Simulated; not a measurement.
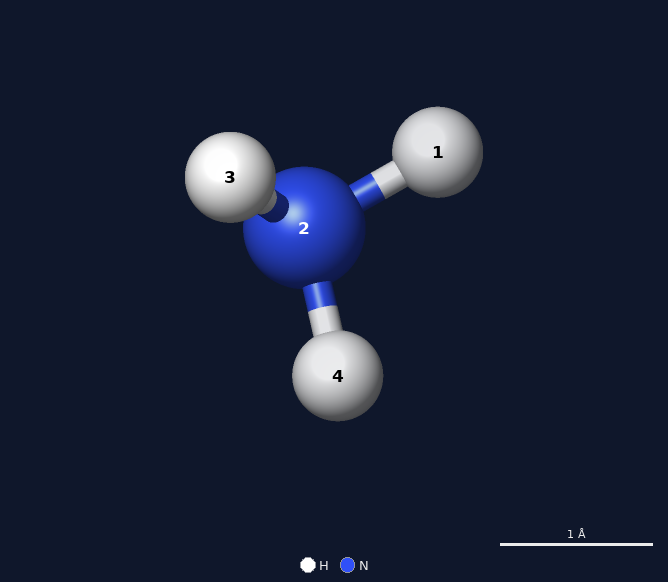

The atoms are numbered. The geometry was computed by an optimisation with PBE0-D4/def2-TZVP.

> Describe the coordination of atom 2.

N2 has 3 neighbours (H1 at 1.01, H3 at 1.01, H4 at 1.01 Å); the arrangement is trigonal pyramidal.

The PBE0-D4/def2-TZVP relaxation behind this (4 atoms in its input) took 0.55 s (wall time) on 8 threads of Intel Xeon 6975P-C. The host was shared, so the time is rough. The program was a development build.
